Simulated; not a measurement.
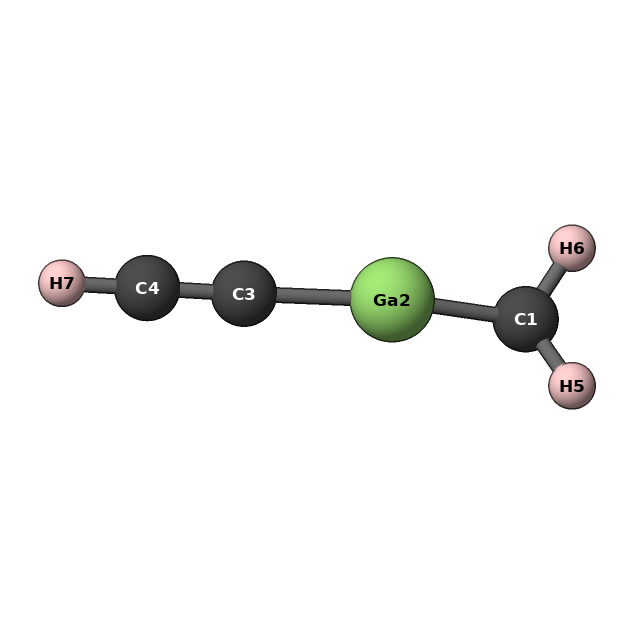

The questions are on Mulliken charges. The computed structure is the end point of a PBE-D4/def2-SVP optimisation. No frequency run is at hand to confirm it as a minimum. Properties computed with RKS PBE-D4/def2-SVP.

Which atom carries the highest charge (most positive or least negative)?

Answer. C3 (0.20 e).

And the lowest?

Answer. C1 (−0.23 e).

List the Mulliken charges.

| atom | value (e) |
| --- | --- |
| C1 | −0.23 |
| Ga2 | 0.03 |
| C3 | 0.20 |
| C4 | −0.18 |
| H5 | 0.07 |
| H6 | 0.07 |
| H7 | 0.03 |

Mulliken values depend strongly on the basis set and can even reverse the polarity of a bond.

Time and hardware: a run of the calculation behind this (7 atoms in its input) took 45 s (wall time) on 2 threads of Intel Xeon Platinum 8259CL. The host was shared, so the time is rough. The program was a development build.
